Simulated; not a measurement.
## Magnetic state of Pd/1 ML Co on Pd(111), hcp site, 2 substrate layers from several starts

Aim: find out whether Pd/1 ML Co on Pd(111), hcp site, 2 substrate layers carries moments, and which collinear order costs least.

Program: an electronic-structure code. Level of theory: LDA; plane-wave spin-polarised DFT, collinear, PAW, relaxation of atoms; PAW set soft_1. Results are calculated unless marked as measured.

## (1) Set-up

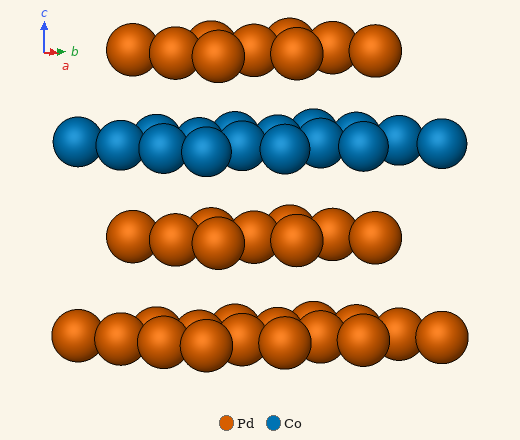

Start, viewed from the side, with the c axis up; palladium orange, cobalt blue. 3×3×1 cells are drawn. Some periodic images of atoms are drawn too.

The cell holds 4 atoms: 3 Pd and 1 Co. Cell: a = 2.753 Å, b = 2.753 Å, c = 20.429 Å, α = 90.0°, β = 90.0°, γ = 120.0°. pseudomorphic film on the measured substrate lattice, hard-sphere layer spacings, unrelaxed, 14 A of vacuum. Vacuum lies along c.

## (2) Coarse relaxation

The free atoms are relaxed at fixed cell.

File input.yaml:

```yaml
crystal:
  lattice:
    - [2.752767, 0.0, 0.0]
    - [-1.376383, 2.383966, 0.0]
    - [0.0, 0.0, 20.429481]
  atoms:
    - { symbol: Pd, position: [0.0, 0.0, 0.342642] }
    - { symbol: Pd, position: [0.666667, 0.333333, 0.452661] }
    - { symbol: Co, position: [0.0, 0.0, 0.555009], spin: 2.0 }
    - { symbol: Pd, position: [0.666667, 0.333333, 0.657358] }
magnetization:
  spin_polarized: true
kpoints:
  mp_grid: { grid: [10, 10, 1] }
hamiltonian:
  xc: lda
  pseudopotentials: { kind: paw, paw: { folder: soft_1 }, xc_functional: pbe }
scf:
  occupations: { method: fermi_dirac, width: 0.1 }
  lower_state_search: "off"
relax:
  adjacent_minimum: "off"
  f_tol: 0.05
  max_steps: 40
```

Command:

```sh
$ dft run input.yaml --threads 4 --pin off --max-ram 8192MiB --backend cpu --events-out ev --progress --plain --runs-dir out
```

Numbers of over 12 decimals in the logs are rounded to 6 here.

What it wrote:

```text
Warning: the atoms were moved onto the symmetric positions of the space group found under crystal.symmetry.tolerance 1.0e-5 (fractional; no operation is sought that the atoms, as they stand in a round, miss by more than twice it, and no atom is moved by as much as it), and the run uses the moved positions. Before a round's move an operation carried an atom to 1.38e-6 Å from where it should land, the largest such dist [...]
Engine: dft, aarch64-unknown-linux-gnu
Pseudopotentials: kind: paw
Pseudopotential: Pd, paw, valence charge 18, recommended cutoff 420 eV (normal), soft_1/Pd.paw
Pseudopotential: Co, paw, valence charge 17, recommended cutoff 420 eV (normal), soft_1/Co.paw
Functional definition: SPW92
  exchange = slater_x
  correlation = pw_c
Crystal: 4 atoms, lattice volume = 134.069 Å³
Basis set: ecut = 420 eV, 2619 PW (Γ)
Bands: 44, of which v1, the nominal top of the filled ones, is band 36 counted from 1 (35 counted from 0)
Symmetry: 6 space group operations
Space group: P3m1 (ITA 156), of the structure as read, at distance tolerance 5.1e-5 Å
Magnetic group: BNS 156.49 (UNI 1279), of the structure as read, at distance tolerance 5.1e-5 Å
k-points: 14 of 100 (time reversal used)
Non-local potential: Pd, projectors of the file, l = 0: 2, l = 1: 2, l = 2: 2, l = 3: 1
Non-local potential: Co, projectors of the file, l = 0: 3, l = 1: 2, l = 2: 3, l = 3: 1
PAW form: soft (Blöchl's): semilocal exchange-correlation on the pseudo side does not see the compensation charge
PAW frozen core: Pd, regenerated for the run's functional, and the local potential with it (the file was generated under x = pbe(κ = 0.804, μ = 0.219515), c = pbe(β = 0.066725))
PAW frozen core: Co, regenerated for the run's functional, and the local potential with it (the file was generated under x = pbe(κ = 0.804, μ = 0.219515), c = pbe(β = 0.066725))
PAW one-centre angular grid: Pd, 590 points (default); XC on 64 Gauss nodes
PAW one-centre angular grid: Co, 590 points (default); XC on 64 Gauss nodes
Initial density: superposition of atomic densities (neutral atoms: chi_scale 0, normalization atom)
Starting moments: Σ|m| = 2 μB on 1 of 4 sites
Initial wavefunctions: pseudopotential atomic-orbital guess
Functional: x = slater, c = lda
SCF iter   1: F=—  HF=-25610.590687 eV  |F-HF|=—  |Δ(HF+E_count)|=         —  Δρ=1.98e-1 (↑9.64e-2 ↓1.98e-1)  dr2=2.88e2  dr2_m=5.87e0  M=0.137 μB ∫|m|=0.213 μB  β_m=0.30  ethr=3.10e-3  ⟨swp⟩=9.0  Hψ=5459  notcnv=0
preconditioner: auto → LDOS  [metal: Δε(μ)=0.123 eV  Ē_g=7.171 eV  σ=0.100 eV  W_gap=0.29  n_scr=14 (ndim 8)  ℏωp=20.0 eV  f_vac=0.535  D(μ)=4.71/eV (n_scr^D=16)]
spin=Collinear: LDOS preconditioning applied to the charge; magnetization (m = ρ↑ − ρ↓) channel mixes plain (no charge-response kernel on spin).
SCF iter   2: F=—  HF=-25595.835865 eV  |F-HF|=—  |Δ(HF+E_count)|=    1.48e1  Δρ=4.21e-2 (↑2.25e-2 ↓4.21e-2)  dr2=5.38e0  dr2_m=4.51e-1  M=2.169 μB ∫|m|=2.200 μB  β_m=1.00  ethr=3.10e-3  ⟨swp⟩=3.6  Hψ=3078  notcnv=0  defer=24
SCF iter   3: F=—  HF=-25594.887598 eV  |F-HF|=—  |Δ(HF+E_count)|=   9.48e-1  Δρ=3.33e-2 (↑1.27e-2 ↓3.33e-2)  dr2=2.75e0  dr2_m=4.32e-1  M=2.721 μB ∫|m|=2.789 μB  β_m=1.00  ethr=3.10e-3  ⟨swp⟩=2.1  Hψ=2174  notcnv=0  defer=30
SCF iter   4: F=—  HF=-25594.692951 eV  |F-HF|=—  |Δ(HF+E_count)|=   1.95e-1  Δρ=3.19e-2 (↑7.60e-3 ↓3.19e-2)  dr2=2.85e0  dr2_m=2.91e-1  M=2.417 μB ∫|m|=2.512 μB  β_m=0.30  ethr=3.10e-3  ⟨swp⟩=2.2  Hψ=1630  notcnv=0  defer=33
SCF iter   5: F=—  HF=-25594.872118 eV  |F-HF|=—  |Δ(HF+E_count)|=   1.79e-1  Δρ=3.97e-2 (↑9.21e-3 ↓3.97e-2)  dr2=6.45e0  dr2_m=3.68e-1  M=3.012 μB ∫|m|=3.099 μB  β_m=1.00  ethr=3.10e-3  ⟨swp⟩=2.0  Hψ=1409  notcnv=0  defer=34
[...]
SCF iter  17: F=—  HF=-25594.891083 eV  |F-HF|=—  |Δ(HF+E_count)|=   1.71e-4  Δρ=4.36e-4 (↑1.32e-4 ↓4.36e-4)  dr2=8.12e-4  dr2_m=5.35e-5  M=2.853 μB ∫|m|=2.995 μB  β_m=0.82  ethr=3.66e-7  ⟨swp⟩=1.5  Hψ=1253  notcnv=0  defer=34
SCF iter  18: F=—  HF=-25594.891100 eV  |F-HF|=—  |Δ(HF+E_count)|=   1.77e-5  Δρ=1.21e-4 (↑1.21e-4 ↓3.75e-5)  dr2=2.79e-5  dr2_m=6.02e-6  M=2.854 μB ∫|m|=2.997 μB  β_m=0.91  ethr=8.80e-8  ⟨swp⟩=3.0  Hψ=4149  notcnv=0
iter 19 did not close the SCF: its close was put off for the exchange–correlation potential of the local minority spin (scf_convergence_deferred on its scf_iter line)
SCF iter  19: F=-25594.891110 eV  HF=-25594.891115 eV  |F-HF|=5.09e-6  |Δ(HF+E_count)|=   1.50e-5  Δρ=6.72e-5 (↑3.73e-5 ↓6.72e-5)  dr2=6.99e-6  dr2_m=2.77e-6  M=2.853 μB ∫|m|=2.997 μB  β_m=0.96  ethr=3.93e-8  ⟨swp⟩=3.1  Hψ=3112  notcnv=0
iter 20 did not close the SCF: its close was put off for an unfilled level that stood over its bar (scf_convergence_deferred on its scf_iter line)
SCF iter  20: F=-25594.891109 eV  HF=-25594.891119 eV  |F-HF|=1.05e-5  |Δ(HF+E_count)|=   3.75e-6  Δρ=5.48e-5 (↑4.58e-5 ↓5.48e-5)  dr2=1.10e-5  dr2_m=1.48e-7  M=2.854 μB ∫|m|=2.998 μB  β_m=0.69  ethr=9.85e-9  ⟨swp⟩=1.6  Hψ=3689  notcnv=0
iter 21 did not close the SCF: its close was put off for an unfilled level that stood over its bar (scf_convergence_deferred on its scf_iter line)
SCF iter  21: F=-25594.891116 eV  HF=-25594.891117 eV  |F-HF|=8.46e-7  |Δ(HF+E_count)|=   2.32e-6  Δρ=1.80e-5 (↑1.26e-5 ↓1.80e-5)  dr2=9.47e-7  dr2_m=6.42e-8  M=2.854 μB ∫|m|=2.998 μB  β_m=0.84  ethr=9.85e-9  ⟨swp⟩=1.5  Hψ=3136  notcnv=0
SCF iter  22: F=-25594.891116 eV  HF=-25594.891117 eV  |F-HF|=3.32e-7  |Δ(HF+E_count)|=   1.45e-7  Δρ=8.91e-6 (↑8.77e-6 ↓8.91e-6)  dr2=3.41e-7  dr2_m=1.13e-8  M=2.854 μB ∫|m|=2.998 μB  ethr=1.33e-9  ⟨swp⟩=1.3  Hψ=3239  notcnv=0
SCF 1 converged in 22 iterations: F = -25594.891116 eV  dr2 = 3.41e-7
[...]
relax step   1: F+E_penalty+E_count = -25594.89111636 eV  Δ(F+E_penalty+E_count) = +0.000e0 eV  max|allowed force component| = 8.144e-1 eV/Å  Δτ_max = 0.0000 Å  (22 SCF iters, dr2 threshold 6.25e-5 eV, accepted)
[...]
relax step   2: F+E_penalty+E_count = -25595.02070426 eV  Δ(F+E_penalty+E_count) = -1.296e-1 eV  max|allowed force component| = 2.258e-1 eV/Å  Δτ_max = 0.1714 Å  (9 SCF iters, dr2 threshold 4.15e-5 eV, accepted)
[...]
relax step   4: F+E_penalty+E_count = -25595.02351390 eV  Δ(F+E_penalty+E_count) = -1.599e-6 eV  max|allowed force component| = 2.947e-2 eV/Å  Δτ_max = 0.0000 Å  (4 SCF iters, accepted)
SCF converged after 4 iterations
Magnetization: 2.9039 μB (36.9519 up, 34.0481 down)
Absolute magnetization: 3.0397 μB (∫|ρ↑−ρ↓|, with the PAW one-centre terms)
Spin contamination: 0.1087 ħ² per cell (⟨S²⟩ above its minimum at these occupations)
Per-site moments (μB) at R_I (Å): [(0.166703, 1.128928), (0.377867, 1.035932), (2.046984, 1.035932), (0.333245, 1.038379)]
Free energy (F): -25595.023514 eV
Harris-Foulkes:  -25595.023514 eV  (|F-HF|=3.51e-8)
Internal energy: -25594.848954 eV  (E = F + TS)
E sigma→0 (E₀):  -25594.936234 eV
Entropy (-TS):   -0.174560 eV (-43.640 meV/atom)
Fermi energy:    4.753957 eV
--- Per-component energies (eV) ---
  E_band       = -1702.758343
  E_kinetic    = 1636.248179
  E_local      = -95789.431992  (includes V_loc(G=0)·N_el)
  E_nonlocal   = 1567.969622
  E_hartree    = 46682.334094
  E_xc         = -502.872542
  E_vxc        = -640.588715  (∫ρ·V_xc dr)
  E_paw        = -12557.568411  (= ΣΔE_a)
  E_vpaw       = -1841.634914  (= ΣTr[D̂ρ^β])
  E_aug_tail   = 0.000588  (compensation charges beyond the density's cutoff)
  E_ewald      = 33366.011054
  E_core_change = 2.460454  (= ΣΔE_core)
  E_smearing   = -0.174560  (= −TS)
  E_closure    = 0.000000  (closes the sum)
  Σ components = -25595.023514   (vs F -25595.023514, Δ=0.00e0)
--- Forces (eV/Å), atoms counted from 1 ---
  atom   1  Pd     0.00000000    -0.00000000     0.02485517
  atom   2  Pd     0.00000000    -0.00000000    -0.02940940
  atom   3  Co    -0.00000000     0.00000000    -0.00444870
  atom   4  Pd    -0.00000000     0.00000000     0.00926233
  max |Σ_I F_I| component: 2.59e-4 eV/Å
--- Relaxed structure (4 steps of the walk, 4 accepted, 0 SCFs on fresh bases) ---
  F+E_penalty+E_count = -25595.02351390 eV   max|allowed force component| = 2.947e-2 eV/Å
  atoms:
    - { symbol: Pd, position: [-2.7500554099022123e-17, 1.9455478811601566e-17, 0.348644] }
    - { symbol: Pd, position: [0.666667, 0.333333, 0.457704] }
    - { symbol: Co, position: [-2.784587582008388e-17, 1.8166721071810062e-17, 0.552884] }
    - { symbol: Pd, position: [0.666667, 0.333333, 0.648438] }
```

Elapsed: 16 s, on 4 threads of Arm Neoverse V2, shared host; peak memory 0.46 GiB; 60 s of CPU time.

The steps of the relaxation:

```
step  energy less that of the first step (eV)  largest force component (eV/Å)
   1                                   0.0000                          0.8144
   2                                  -0.1296                          0.2258
   3                                  -0.1324                          0.0297
   4                                  -0.1324                          0.0295
```

The run keeps the 6 symmetry operations that it works with, so distortions that break them were not tested.

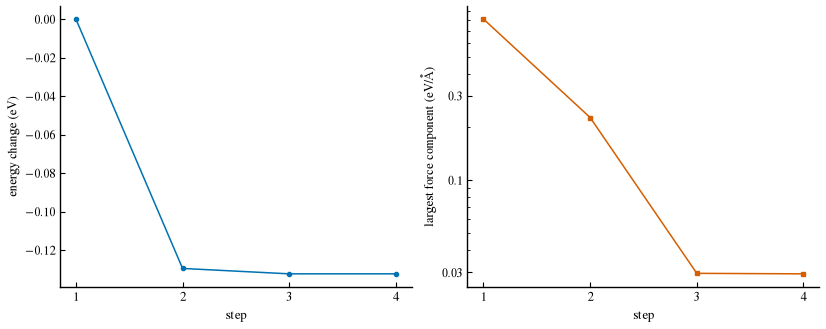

Energy and largest force along the relaxation.

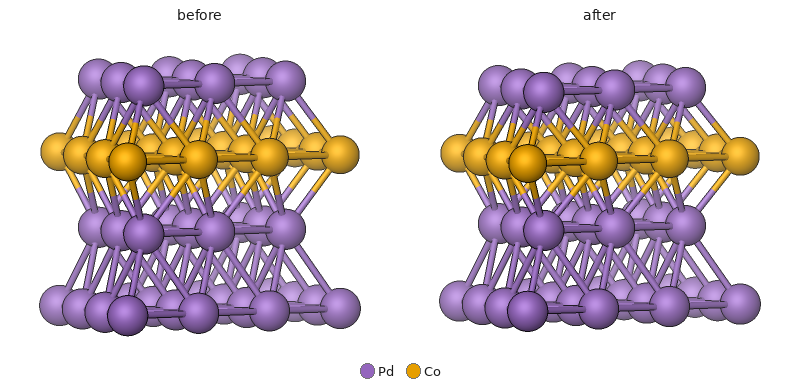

Before and after, at one scale.

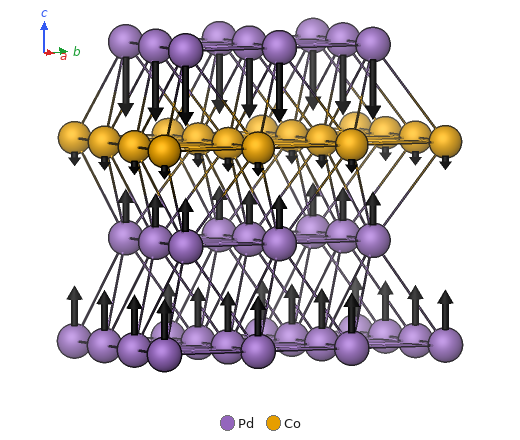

Displacements in the relaxation, exaggerated; the longest in the cell stands for 0.18 Å. 3×3×1 cells are drawn. Some periodic images of atoms are drawn too.

The atoms that moved most (Å):

```
atom     dx     dy      dz  length
 Pd4  0.000  0.000  -0.182   0.182
 Pd1  0.000  0.000   0.123   0.123
 Pd2  0.000  0.000   0.103   0.103
 Co3  0.000  0.000  -0.043   0.043
```

The relaxed structure:

```xyz
4
Lattice="2.7528 0.0000 0.0000 -1.3764 2.3840 0.0000 0.0000 0.0000 20.4295" Properties=species:S:1:pos:R:3
Pd    0.0000    0.0000    7.1226
Pd    1.3764    0.7947    9.3507
Co    0.0000    0.0000   11.2951
Pd    1.3764    0.7947   13.2473
```

The relaxation ends 33 meV an atom lower, with a largest force component of 0.029 eV/Å.

## (3) Relaxation

The relaxation goes on from the geometry reached so far.

input.yaml, the sections that differ from step 2:

```yaml
crystal:
  lattice:
    - [2.75276691, -2.9e-07, 0.0]
    - [-1.37638321, 2.38396622, 0.0]
    - [0.0, 0.0, 20.429481]
  atoms:
    - { symbol: Pd, position: [0.0, 0.0, 0.34864417] }
    - { symbol: Pd, position: [0.66666667, 0.33333333, 0.45770401] }
    - { symbol: Co, position: [0.0, 0.0, 0.5528837], spin: 2.0 }
    - { symbol: Pd, position: [0.66666667, 0.33333333, 0.64843812] }
kpoints:
  mp_grid: { grid: [16, 16, 1] }
relax:
  adjacent_minimum: "off"
  f_tol: 0.01
  max_steps: 60
# magnetization, hamiltonian, scf: as in step 2
```

What it wrote:

```text
[...]
Crystal: 4 atoms, lattice volume = 134.069 Å³
Basis set: ecut = 420 eV, 2619 PW (Γ)
Bands: 44, of which v1, the nominal top of the filled ones, is band 36 counted from 1 (35 counted from 0)
Symmetry: 6 space group operations
[...]
k-points: 30 of 256 (time reversal used)
[...]
Starting moments: Σ|m| = 2 μB on 1 of 4 sites
[...]
SCF iter   1: F=—  HF=-25610.523976 eV  |F-HF|=—  |Δ(HF+E_count)|=         —  Δρ=1.97e-1 (↑9.55e-2 ↓1.97e-1)  dr2=2.75e2  dr2_m=5.84e0  M=0.176 μB ∫|m|=0.230 μB  β_m=0.30  ethr=3.10e-3  ⟨swp⟩=9.1  Hψ=11891  notcnv=0
[...]
SCF iter  12: F=—  HF=-25595.026610 eV  |F-HF|=—  |Δ(HF+E_count)|=   3.40e-3  Δρ=1.87e-4 (↑1.24e-4 ↓1.87e-4)  dr2=5.06e-5  dr2_m=2.40e-5  M=2.846 μB ∫|m|=2.972 μB  β_m=0.30  ethr=2.16e-6  ⟨swp⟩=1.4  Hψ=2840  notcnv=0  defer=67
[...]
spin-set hold released at iteration 12 (site moments contracting): the magnetisation degrees of freedom join the quasi-Newton model from the next iteration; the mixer history was flushed
SCF iter  13: F=—  HF=-25595.029282 eV  |F-HF|=—  |Δ(HF+E_count)|=   2.67e-3  Δρ=5.51e-4 (↑1.90e-4 ↓5.51e-4)  dr2=7.86e-4  dr2_m=1.37e-4  M=2.853 μB ∫|m|=2.982 μB  β_m=0.65  ethr=7.12e-8  ⟨swp⟩=2.9  Hψ=5295  notcnv=0  defer=67
[...]
SCF iter  24: F=-25595.032168 eV  HF=-25595.032168 eV  |F-HF|=6.77e-10  |Δ(HF+E_count)|=  6.91e-10  Δρ=4.85e-7 (↑2.08e-7 ↓4.85e-7)  dr2=8.52e-10  dr2_m=5.01e-11  M=2.866 μB ∫|m|=3.002 μB  ethr=2.29e-12  ⟨swp⟩=1.0  Hψ=6582  notcnv=0
SCF 1 converged in 24 iterations: F = -25595.032168 eV  dr2 = 8.52e-10
[...]
relax step   1: F+E_penalty+E_count = -25595.03216807 eV  Δ(F+E_penalty+E_count) = +0.000e0 eV  max|allowed force component| = 4.326e-2 eV/Å  Δτ_max = 0.0000 Å  (24 SCF iters, dr2 threshold 2.50e-6 eV, accepted)
[...]
relax step   2: F+E_penalty+E_count = -25595.03229004 eV  Δ(F+E_penalty+E_count) = -1.220e-4 eV  max|allowed force component| = 2.346e-2 eV/Å  Δτ_max = 0.0082 Å  (9 SCF iters, dr2 threshold 1.17e-7 eV, accepted)
[...]
relax step   3: F+E_penalty+E_count = -25595.03233646 eV  Δ(F+E_penalty+E_count) = -4.642e-5 eV  max|allowed force component| = 1.400e-3 eV/Å  Δτ_max = 0.0030 Å  (8 SCF iters, accepted)
SCF converged after 8 iterations
Magnetization: 2.8678 μB (36.9339 up, 34.0661 down)
Absolute magnetization: 3.0037 μB (∫|ρ↑−ρ↓|, with the PAW one-centre terms)
[...]
Per-site moments (μB) at R_I (Å): [(0.160795, 1.126429), (0.366956, 1.035993), (2.036811, 1.035993), (0.326468, 1.038789)]
Free energy (F): -25595.032336 eV
[...]
Internal energy: -25594.868354 eV  (E = F + TS)
E sigma→0 (E₀):  -25594.950345 eV
Entropy (-TS):   -0.163983 eV (-40.996 meV/atom)
Fermi energy:    4.756137 eV
[...]
--- Forces (eV/Å), atoms counted from 1 ---
  atom   1  Pd     0.00000000     0.00000000    -0.00020381
  atom   2  Pd     0.00000000    -0.00000000     0.00020535
  atom   3  Co     0.00000000     0.00000000    -0.00121461
  atom   4  Pd     0.00000000     0.00000000     0.00146203
  max |Σ_I F_I| component: 2.49e-4 eV/Å
--- Relaxed structure (3 steps of the walk, 3 accepted, 0 SCFs on fresh bases) ---
  F+E_penalty+E_count = -25595.03233646 eV   max|allowed force component| = 1.400e-3 eV/Å
  atoms:
    - { symbol: Pd, position: [-9.251858582419898e-18, -1.857322255254897e-17, 0.348897] }
    - { symbol: Pd, position: [0.666667, 0.333333, 0.457593] }
    - { symbol: Co, position: [-9.251858617588411e-18, -1.8475660107948835e-17, 0.552782] }
    - { symbol: Pd, position: [0.666667, 0.333333, 0.648399] }
```

Run time: 33 s. Hardware: 4 threads; peak memory 0.57 GiB.

The steps of the relaxation:

```
step  energy less that of the first step (eV)  largest force component (eV/Å)
   1                                   0.0000                          0.0433
   2                                  -0.0001                          0.0235
   3                                  -0.0002                          0.0014
```

The run keeps the 6 symmetry operations that it works with, so distortions that break them were not tested.

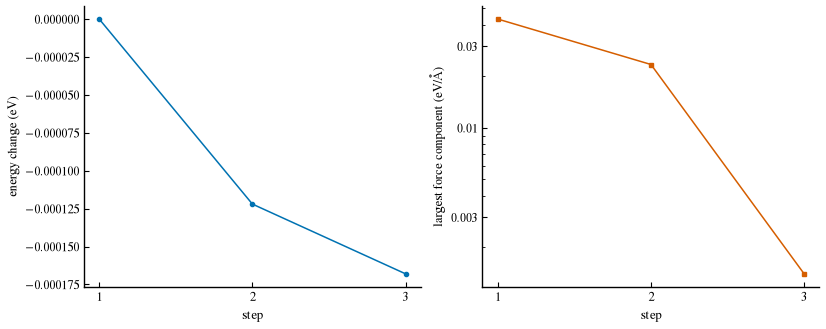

Energy and largest force along the relaxation.

The relaxed structure:

```xyz
4
Lattice="2.7528 0.0000 0.0000 -1.3764 2.3840 0.0000 0.0000 0.0000 20.4295" Properties=species:S:1:pos:R:3
Pd    0.0000    0.0000    7.1278
Pd    1.3764    0.7947    9.3484
Co    0.0000    0.0000   11.2930
Pd    1.3764    0.7947   13.2464
```

First to last step the energy falls by 0.000 eV; the largest move, 0.005 Å, is that of Pd1.

(Part 1 of 2 ends here.)

[Logs and program files are shortened in this print: banners, set-up blocks, solver, clock and traceback lines can be left out without a mark of their own.]

[Logs are printed without paths, hosts, clocks, repeated set-up lines and the standing remarks that a program may print on its own settings, such as how far it seeks lower states.]

[Hosts, paths, dates, database ids (printed as entryN), source tags and the programs' standing remarks are cut or masked in the printed files.]

[Where a cell is said to come from a database of computed structures, the database is the Materials Project.]
